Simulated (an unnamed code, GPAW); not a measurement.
# Geometry or basis: what sets the conductance of bicyclo[2.2.2]octane-1,4-dithiol between two Au chains, part 3 of 4

How well does bicyclo[2.2.2]octane-1,4-dithiol between two Au chains conduct once its atoms have relaxed, and how much do cheaper levels lose?

GPAW 26.7.0 and the unnamed code; unnamed-code plane waves; relaxation of the junction with the lead ends held; PAW set soft_1 (the session's first sound run).

So far, transmission per spin nearest the Fermi level: step 3 (plane waves, PBE) 0.0294. Also lead conductance per cell (G₀): step 3 1.03.

## (4) GPAW, dzp

The script solves lead and junction separately, takes H and S in the orbital basis, and joins semi-infinite leads through their self-energies; the dzp basis is the working standard.

This step: GPAW LCAO, PAW setups; Landauer transmission from Green's functions with principal layers (ASE), zero bias (GPAW 26.7.0).

Contents of run.py:

```python
import json
import numpy as np
from ase import Atoms
from ase.transport.calculators import TransportCalculator
from gpaw import GPAW, FermiDirac
from gpaw.lcao.tools import get_lcao_hamiltonian
from scipy.linalg import eigh

# The junction with lead layers at both ends, along the third cell vector
device = Atoms(
    ['Au', 'Au', 'Au', 'Au', 'Au', 'Au', 'S', 'H', 'H', 'H', 'C', 'C', 'C', 'H', 'H', 'C', 'H', 'H', 'C', 'H', 'H', 'C', 'C', 'C', 'H', 'H', 'H', 'S', 'Au', 'Au', 'Au', 'Au', 'Au', 'Au'],
    positions=[
        [5.69293, 6.09164, 1.30000],
        [5.69293, 6.09164, 3.90000],
        [5.69293, 6.09164, 6.50000],
        [5.69293, 6.09164, 9.10000],
        [5.87436, 7.12444, 11.49970],
        [5.24579, 6.32194, 13.89804],
        [4.21192, 6.57111, 15.89271],
        [7.16397, 6.79214, 16.72065],
        [6.35260, 8.31502, 17.10214],
        [6.06401, 4.59713, 17.26840],
        [6.50355, 7.28378, 17.44771],
        [5.15853, 6.55139, 17.49369],
        [5.38731, 5.10498, 17.96866],
        [4.43709, 4.55470, 17.95546],
        [4.04386, 8.29566, 18.15137],
        [4.22840, 7.27150, 18.50151],
        [3.25494, 6.76270, 18.52921],
        [8.12160, 6.76571, 18.84780],
        [7.14776, 7.27378, 18.87372],
        [7.33116, 8.29982, 19.21897],
        [6.94209, 4.55955, 19.43242],
        [5.99126, 5.10862, 19.41671],
        [6.21836, 6.55731, 19.88461],
        [4.87219, 7.28854, 19.92707],
        [5.31503, 4.60330, 20.11923],
        [5.02226, 8.32123, 20.26861],
        [4.21281, 6.79914, 20.65658],
        [7.16546, 6.59148, 21.48486],
        [6.14975, 6.32885, 23.48689],
        [5.49284, 7.11396, 25.88176],
        [5.69293, 6.09164, 28.28235],
        [5.69293, 6.09164, 30.88235],
        [5.69293, 6.09164, 33.48235],
        [5.69293, 6.09164, 36.08235]],
    cell=[[11.38585, 0.0, 0.0], [0.0, 12.18329, 0.0], [0.0, 0.0, 37.38235]],
    pbc=True)

# One principal layer of the lead: the first 3 atoms of the device
lead = Atoms(
    ['Au', 'Au', 'Au'],
    positions=[
        [5.69293, 6.09164, 1.30000],
        [5.69293, 6.09164, 3.90000],
        [5.69293, 6.09164, 6.50000]],
    cell=[[11.38585, 0.0, 0.0], [0.0, 12.18329, 0.0], [0.0, 0.0, 7.8]],
    pbc=True)

settings = dict(mode='lcao', basis='dzp', xc='PBE', h=0.2,
                occupations=FermiDirac(0.1), maxiter=250,
                mixer=dict(beta=0.1, nmaxold=8, weight=100.0),
                convergence=dict(density=0.0001))
energies = np.arange(-2, 2 + 1e-9, 0.025)
eta = 0.0001
n1, n2 = 1, 1
# k and -k transmit alike, so half of the mesh across the current serves
mesh = [(i, j) for i in range(n1) for j in range(n2) if (i, j) <= (-i % n1, -j % n2)]
weights = np.array([1 if (i, j) == (-i % n1, -j % n2) else 2 for i, j in mesh]) / (n1 * n2)


def ground_state(atoms, size, txt):
    atoms.calc = GPAW(kpts={'size': size, 'gamma': True}, symmetry={'tolerance': 1e-3}, txt=txt, **settings)
    atoms.get_potential_energy()
    return atoms.calc.get_fermi_level()


def blocks(atoms, fermi, points, nz, cells):
    """H - E_F S and S between cell 0 and the cells above it, at each point across the current."""
    kz = np.arange(nz) / nz
    calc = atoms.calc.fixed_density(kpts=[(*k, z) for k in points for z in kz], symmetry='off', txt=None)
    H, S = get_lcao_hamiltonian(calc)
    H = (H - fermi * S).reshape(len(H), len(points), nz, *S.shape[1:])
    S = S.reshape(H.shape[1:])
    phases = [np.exp(-2j * np.pi * kz * R) / nz for R in cells]
    return [(np.einsum('skzij,z->ksij', H, p), np.einsum('kzij,z->kij', S, p)) for p in phases]


def pair(a, b):
    return np.block([[a, b], [b.T.conj(), a]])


def count_channels(h, s, cells, nk=240):
    """Half the number of times that the lead's bands cross each energy, unfolded to its shortest repeat."""
    b = len(h) // cells
    bands = []
    for k in (np.arange(nk + 1) + 0.5) / nk:
        hk, sk = h[:b, :b].copy(), s[:b, :b].copy()
        for R in range(1, cells):
            phase, block = np.exp(2j * np.pi * k * R), slice(R * b, (R + 1) * b)
            hk += h[:b, block] * phase + (h[:b, block] * phase).T.conj()
            sk += s[:b, block] * phase + (s[:b, block] * phase).T.conj()
        w, u = eigh(sk)
        x = u[:, w > 1e-5] / w[w > 1e-5]**0.5  # drop near-dependent combinations
        bands.append(np.r_[eigh(x.T.conj() @ hk @ x, eigvals_only=True), [1e9] * (w <= 1e-5).sum()])
    below = np.array(bands)[:, :, None] < energies
    return (below[1:] != below[:-1]).sum((0, 1)) / 2


fermi_lead = ground_state(lead, (1, 1, 15), 'lead.txt')
fermi_device = ground_state(device, (1, 1, 2), 'device.txt')
T, channels, eigen, tail, misfit, shifts = [], [], [], 0.0, 0.0, []
for first in range(0, len(mesh), 96):
    points = [(i / n1, j / n2) for i, j in mesh[first:first + 96]]
    (H0k, S0k), (H1k, S1k), (H2k, _) = blocks(lead, fermi_lead, points, 5, range(3))
    [(Hk, Sk)] = blocks(device, fermi_device, points, 2, [0])
    tail = max(tail, abs(H2k).max())
    for H0, S0, H1, S1, H, S in zip(H0k, S0k, H1k, S1k, Hk, Sk):
        n = len(S0)
        # Shift the lead onto the potential of the device's first layer
        shift = ((H[:, 0, 0] - H0[:, 0, 0]) / S0[0, 0]).real.mean()
        shifts.append(shift)
        misfit = max(misfit, abs(H[:, :n, :n] - H0 - shift * S0).max())
        Tk, Ck, Ek = [], [], []
        for s in range(len(H)):
            t = s % len(H0)  # a lead without moments serves both spins
            h1, s1 = pair(H0[t] + shift * S0, H1[t] + shift * S1), pair(S0, S1)
            leads = dict(h1=h1, s1=s1, energies=energies, eta=eta, eta1=eta, eta2=eta)
            calc = TransportCalculator(h=H[s], s=S, eigenchannels=3, **leads)
            Tk.append(calc.get_transmission())
            Ek.append(np.sort(calc.eigenchannels_ne, axis=0)[::-1])
            Ck.append(count_channels(h1, s1, 6))
        T.append(Tk)
        channels.append(Ck)
        eigen.append(Ek)
T, channels = np.array(T), np.array(channels)
mean, open_channels = np.einsum('kse,k->se', T, weights), np.einsum('kse,k->se', channels, weights)

print(f'basis functions: device {len(S)}, principal layer {n}')
print(f'Fermi level: lead {fermi_lead:.4f} eV, device {fermi_device:.4f} eV; lead shifted by {np.mean(shifts):.4f} eV')
print(f'largest coupling past the next layer {tail:.2e} eV, largest misfit of the first layer {misfit:.3f} eV')
print('  E-E_F (eV)   ' + 'T (one spin)  channels')
for e, t, c in zip(energies, mean.T, open_channels.T):
    print(f'{e:10.3f}  ', *[f'{x:11.4e}' for x in t], *[f'{x:9.4f}' for x in c])

kT = 8.617333e-5 * 300
fine = np.linspace(energies[0], energies[-1], 4001)
both = np.exp(np.interp(fine, energies, np.log(np.maximum(mean.sum(0) * 2 / len(mean), 1e-30))))
fermi = lambda mu: 1 / (1 + np.exp(np.clip((fine - mu) / kT, -200, 200)))
slope = fermi(0) * (1 - fermi(0)) / kT
G = np.trapezoid(both * slope, fine) / 2
seebeck = -np.trapezoid(both * slope * fine, fine) / (2 * G * 300) * 1e6
print(f'conductance at 300 K: {G:.5g} G0 a cell; thermopower {seebeck:.4g} uV/K')
bias = [0.1, 0.2, 0.5, 1.0, 1.5, 2.0]
current = [38.74 * np.trapezoid(both * (fermi(V / 2) - fermi(-V / 2)), fine) for V in bias]
for V, I in zip(bias, current):
    print(f'current from the zero-bias T(E) at {V} V: {I:.5g} uA')
zero = abs(energies).argmin()
json.dump(dict(energies=energies.tolist(), T=mean.tolist(), channels=open_channels.tolist(), G=G, seebeck=seebeck,
               bias=bias, current=current, tail=tail, misfit=misfit, shift=np.mean(shifts), n_device=len(S), n_lead=n,
               fermi=[fermi_lead, fermi_device], energy=device.get_potential_energy(),
               moments=device.get_magnetic_moments().tolist(), mesh=mesh, weights=weights.tolist(),
               T_k=T[:, :, zero].tolist(), eigen=np.array(eigen[0]).tolist()), open('result.json', 'w'))
```

The run is started by

```sh
OMP_NUM_THREADS=1 OPENBLAS_NUM_THREADS=1 python run.py
```

The log of the run:

```text
basis functions: device 370, principal layer 45
Fermi level: lead -5.1147 eV, device -4.6582 eV; lead shifted by -0.0037 eV
largest coupling past the next layer 2.46e-07 eV, largest misfit of the first layer 0.097 eV
  E-E_F (eV)   T (one spin)  [channel counts left out]
    -2.000    8.8504e-01
    -1.975    9.8246e-01
    -1.950    9.8972e-01
    -1.925    9.6218e-01
    -1.900    9.7948e-01
    -1.875    9.5602e-01
    -1.850    5.5900e-01
    -1.825    1.9181e-01
    -1.800    6.8548e-02
    -1.775    3.3956e-02
    -1.750    2.4481e-02
    -1.725    2.2629e-02
    -1.700    2.3261e-02
    -1.675    2.4692e-02
    -1.650    2.6321e-02
    -1.625    2.7941e-02
[...]
1.825    1.2495e-04
     1.850    1.3771e-04
     1.875    1.5156e-04
     1.900    1.6658e-04
     1.925    1.8289e-04
     1.950    2.0058e-04
     1.975    2.1978e-04
     2.000    2.4063e-04
conductance at 300 K: 0.084629 G0 a cell; thermopower 214.1 uV/K
current from the zero-bias T(E) at 0.1 V: 0.82355 uA
current from the zero-bias T(E) at 0.2 V: 2.5047 uA
current from the zero-bias T(E) at 0.5 V: 11.314 uA
current from the zero-bias T(E) at 1.0 V: 14.88 uA
current from the zero-bias T(E) at 1.5 V: 15.06 uA
current from the zero-bias T(E) at 2.0 V: 16.48 uA
```

This step gave:

| Quantity | Value |
| --- | --- |
| junction conductance per cell | 0.08463 G₀ |
| largest coupling past the next principal layer | 2.46e-7 eV |
| largest misfit of the first principal layer | 0.09741 eV |
| shift that aligns the lead | -0.003706 eV |
| basis functions of the junction | 370 |
| basis functions of a principal layer | 45 |
| transmission per spin nearest the Fermi level | 0.02592 |

One spin. Table of transmission, zone mean by energy, zero at the Fermi level:

```
energy (eV)  transmission, zone mean
     -2.000                    0.885
     -1.950                    0.990
     -1.800                   0.0685
     -1.600                   0.0296
     -1.400                   0.0828
     -1.375                    0.314
     -1.275                    0.963
     -1.200                   0.0595
     -1.000                    0.113
     -0.950                    0.128
     -0.800                   0.0313
     -0.600                  0.00505
     -0.400                   0.0303
     -0.200                    0.926
      0.000                   0.0259
      0.200                   4.1e-5
      0.400                   1.4e-4
      0.600                   7.3e-5
      0.800                   2.5e-5
      1.000                   3.7e-6
      1.200                   7.9e-7
      1.400                   1.4e-5
      1.600                   4.7e-5
      1.800                   1.1e-4
      2.000                   2.4e-4
```

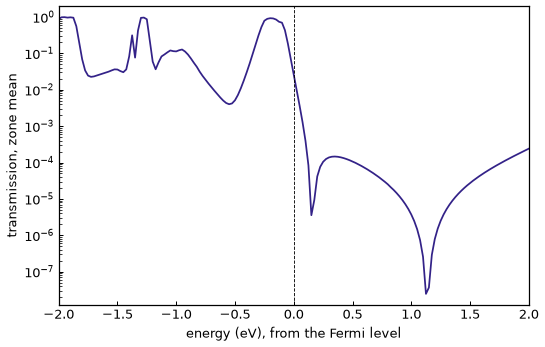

Transmission, zone mean, plotted against energy.

Not self-consistent under bias; the bias window is split evenly. The current through one cell, from the zero-bias transmission by bias:

```
bias (V)  current through one cell, from the zero-bias transmission (μA)
   0.100                                                           0.824
   0.200                                                            2.50
   0.500                                                            11.3
   1.000                                                            14.9
   1.500                                                            15.1
   2.000                                                            16.5
```

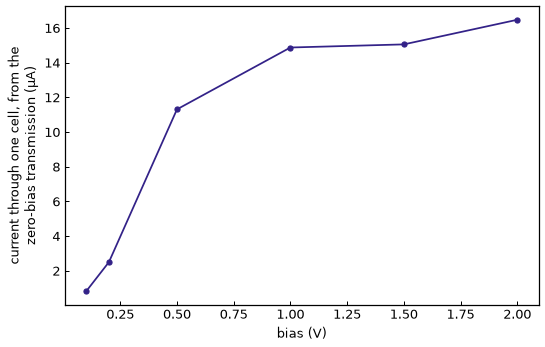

Current through one cell, from the zero-bias transmission, plotted against bias.

Table of transmission of the three most open eigenchannels by energy, zero at the Fermi level:

```
energy (eV)  channel 1  channel 2  channel 3
    -2.0000      0.875    0.00938     7.3e-4
    -1.7500     0.0209    0.00332     2.4e-4
    -1.5000     0.0238     0.0122     2.4e-6
    -1.2500      0.863    0.00370     1.1e-4
    -1.0000     0.0877     0.0229    0.00266
    -0.7500     0.0178     6.6e-4     1.9e-4
    -0.5000    0.00416     9.6e-4     1.2e-5
    -0.2500      0.789     2.5e-5     2.1e-7
     0.0000     0.0259          0          0
     0.2500     1.0e-4          0          0
     0.5000     1.1e-4          0          0
     0.7500     3.4e-5          0          0
     1.0000     3.7e-6          0          0
     1.2500     2.5e-6          0          0
     1.5000     2.7e-5          0          0
     1.7500     9.2e-5          0          0
     2.0000     2.4e-4          0          0
```

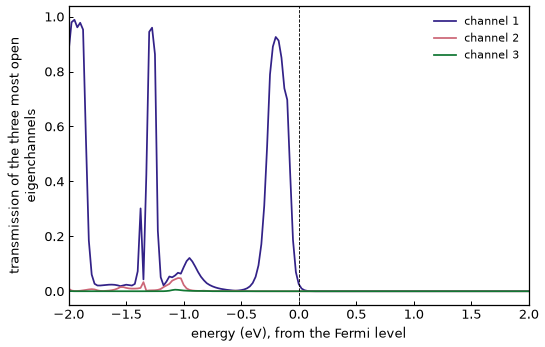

Transmission of the three most open eigenchannels against energy.

At the Fermi level T is 0.0259 against 0.0294 in plane waves. One computed point stands apart from its neighbours (T = 3.6e-6 at 0.15 eV, between 8.3e-5 and 9.3e-6), which enters the thermal average. Couplings past the next layer reach 2.5e-7 eV, small enough to drop; the matrix elements of the cell's first layer differ from the bulk lead's by up to 0.097 eV. That layer keeps its own values in the calculation, and only beyond it is the lead taken as perfect. The Fermi levels of lead and junction count from different zeros of potential, one for each periodic cell; with both set to zero, the small remaining shift is what aligns them. Without spin-orbit coupling, which is large for these atoms, channel counts and T are those of the scalar-relativistic bands. By hand: G = 0.08463 × 77.48 μS = 6.56 μS, a resistance of 153 kΩ; at 0.1 V a linear junction would pass 0.656 μA, and the integral over the bias window gives 0.824 μA.

## (5) Single-zeta polarised basis

The second zeta is dropped, the polarisation orbitals stay.

run.py, as its differences from that of step 4:

```diff
@@ -59,3 +59,3 @@
 
-settings = dict(mode='lcao', basis='dzp', xc='PBE', h=0.2,
+settings = dict(mode='lcao', basis='szp(dzp)', xc='PBE', h=0.2,
                 occupations=FermiDirac(0.1), maxiter=250,
```

The log of the run:

```text
basis functions: device 246, principal layer 27
Fermi level: lead -4.9536 eV, device -4.6060 eV; lead shifted by -0.0090 eV
largest coupling past the next layer 2.47e-07 eV, largest misfit of the first layer 0.118 eV
  E-E_F (eV)   T (one spin)  [channel counts left out]
    -2.000    8.8036e-02
    -1.975    4.4459e-02
    -1.950    1.7481e-02
[...]
1.975    1.0740e-04
     2.000    1.1977e-04
conductance at 300 K: 0.061449 G0 a cell; thermopower 220.6 uV/K
current from the zero-bias T(E) at 0.1 V: 0.60216 uA
current from the zero-bias T(E) at 0.2 V: 1.8537 uA
current from the zero-bias T(E) at 0.5 V: 9.8181 uA
current from the zero-bias T(E) at 1.0 V: 14.005 uA
current from the zero-bias T(E) at 1.5 V: 14.172 uA
current from the zero-bias T(E) at 2.0 V: 14.913 uA
```

This step gave:

```yaml
junction_conductance_per_cell: 0.06145 G₀
largest_coupling_past_the_next_principal_layer: 2.47e-7 eV
largest_misfit_of_the_first_principal_layer: 0.1180 eV
shift_that_aligns_the_lead: -0.009044 eV
basis_functions_of_the_junction: 246
basis_functions_of_a_principal_layer: 27
transmission_per_spin_nearest_the_fermi_level: 0.01682
```

One spin. Transmission, zone mean against energy, zero at the Fermi level:

```
energy (eV)  transmission, zone mean
    -2.0000                   0.0880
    -1.7500                  0.00917
    -1.5000                   0.0354
    -1.3750                    0.525
    -1.2500                   0.0423
    -1.0500                    0.116
    -1.0000                   0.0610
    -0.7500                   0.0322
    -0.5000                  0.00723
    -0.2500                    0.843
     0.0000                   0.0168
     0.2500                   1.9e-4
     0.5000                   1.6e-4
     0.7500                   6.9e-5
     1.0000                   2.1e-5
     1.2500                   1.6e-6
     1.5000                   4.2e-6
     1.7500                   3.5e-5
     2.0000                   1.2e-4
```

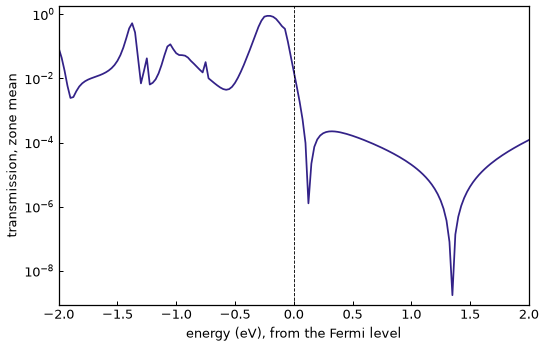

Transmission, zone mean, plotted against energy.

The conductance, 0.0614 G₀, lies 27 % below that of the dzp run. One computed point stands apart from its neighbours (T = 1.3e-6 at 0.125 eV, between 9.7e-5 and 2.2e-5), which enters the thermal average.

## (6) Minimal basis

One function for each valence shell of the setup, as for a first survey of a large system.

run.py, as its differences from that of step 5:

```diff
@@ -59,3 +59,3 @@
 
-settings = dict(mode='lcao', basis='szp(dzp)', xc='PBE', h=0.2,
+settings = dict(mode='lcao', basis='sz(dzp)', xc='PBE', h=0.2,
                 occupations=FermiDirac(0.1), maxiter=250,
```

The log of the run:

```text
basis functions: device 124, principal layer 18
Fermi level: lead -4.8958 eV, device -4.5943 eV; lead shifted by -0.0071 eV
largest coupling past the next layer 2.47e-07 eV, largest misfit of the first layer 0.114 eV
  E-E_F (eV)   T (one spin)  [channel counts left out]
    -2.000    3.9481e-02
    -1.975    2.7961e-02
    -1.950    1.3768e-02
[...]
1.975    3.0965e-04
     2.000    3.3513e-04
conductance at 300 K: 0.039332 G0 a cell; thermopower 241.7 uV/K
current from the zero-bias T(E) at 0.1 V: 0.39822 uA
current from the zero-bias T(E) at 0.2 V: 1.3265 uA
current from the zero-bias T(E) at 0.5 V: 8.4671 uA
current from the zero-bias T(E) at 1.0 V: 12.098 uA
current from the zero-bias T(E) at 1.5 V: 12.228 uA
current from the zero-bias T(E) at 2.0 V: 12.819 uA
```

Numbers from this step:

| Quantity | Value |
| --- | --- |
| junction conductance per cell | 0.03933 G₀ |
| largest misfit of the first principal layer | 0.1144 eV |
| shift that aligns the lead | -0.007123 eV |
| basis functions of the junction | 124 |
| basis functions of a principal layer | 18 |
| transmission per spin nearest the Fermi level | 0.009284 |

The conductance, 0.0393 G₀, lies 54 % below that of the dzp run. One computed point stands apart from its neighbours (T = 1.6e-7 at 0.125 eV, between 3.8e-5 and 2.2e-5), which enters the thermal average.

## (7) LDA in the dzp basis: xc = "LDA"

Back in the dzp basis, the functional changes from PBE to LDA, to set the spread between functionals beside that between bases.

run.py, as its differences from that of step 6:

```diff
@@ -59,3 +59,3 @@
 
-settings = dict(mode='lcao', basis='sz(dzp)', xc='PBE', h=0.2,
+settings = dict(mode='lcao', basis='dzp', xc='LDA', h=0.2,
                 occupations=FermiDirac(0.1), maxiter=250,
```

The log of the run:

```text
basis functions: device 370, principal layer 45
Fermi level: lead -5.4805 eV, device -4.9706 eV; lead shifted by -0.0105 eV
largest coupling past the next layer 2.28e-07 eV, largest misfit of the first layer 0.106 eV
  E-E_F (eV)   T (one spin)  [channel counts left out]
    -2.000    8.5800e-01
    -1.975    9.3072e-01
    -1.950    9.8904e-01
[...]
1.975    2.7360e-04
     2.000    3.0010e-04
conductance at 300 K: 0.12432 G0 a cell; thermopower 193.3 uV/K
current from the zero-bias T(E) at 0.1 V: 1.1633 uA
current from the zero-bias T(E) at 0.2 V: 3.2187 uA
current from the zero-bias T(E) at 0.5 V: 12.194 uA
current from the zero-bias T(E) at 1.0 V: 15.539 uA
current from the zero-bias T(E) at 1.5 V: 15.718 uA
current from the zero-bias T(E) at 2.0 V: 17.066 uA
```

This step gave:

| Property | Result |
| --- | --- |
| junction conductance per cell | 0.1243 G₀ |
| largest coupling past the next principal layer | 2.28e-7 eV |
| largest misfit of the first principal layer | 0.1059 eV |
| shift that aligns the lead | -0.01050 eV |
| basis functions of the junction | 370 |
| basis functions of a principal layer | 45 |
| transmission per spin nearest the Fermi level | 0.04183 |

One spin. Table of transmission, zone mean by energy, zero at the Fermi level:

```
energy (eV)  transmission, zone mean
    -2.0000                    0.858
    -1.8750                    0.994
    -1.7500                   0.0334
    -1.5000                   0.0479
    -1.3750                    0.150
    -1.2500                    0.956
    -1.0000                    0.132
    -0.7500                   0.0172
    -0.5000                  0.00556
    -0.2500                    0.722
    -0.1750                    0.917
     0.0000                   0.0418
     0.2500                   1.2e-4
     0.5000                   1.2e-4
     0.7500                   3.9e-5
     1.0000                   4.3e-6
     1.2500                   2.9e-6
     1.5000                   3.3e-5
     1.7500                   1.1e-4
     2.0000                   3.0e-4
```

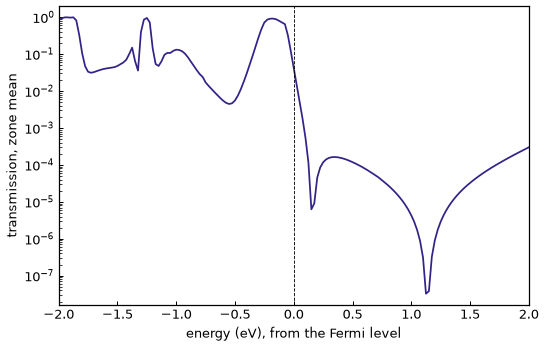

Transmission, zone mean, plotted against energy.

The conductance, 0.124 G₀, lies 47 % above that of the dzp run.

(Part 3 of 4 ends here.)

[Logs are printed without paths, hosts, clocks, repeated set-up lines and the standing remarks that a program may print on its own settings, such as how far it seeks lower states.]

[Hosts, paths, dates, database ids (printed as entryN), source tags and the programs' standing remarks are cut or masked in the printed files.]
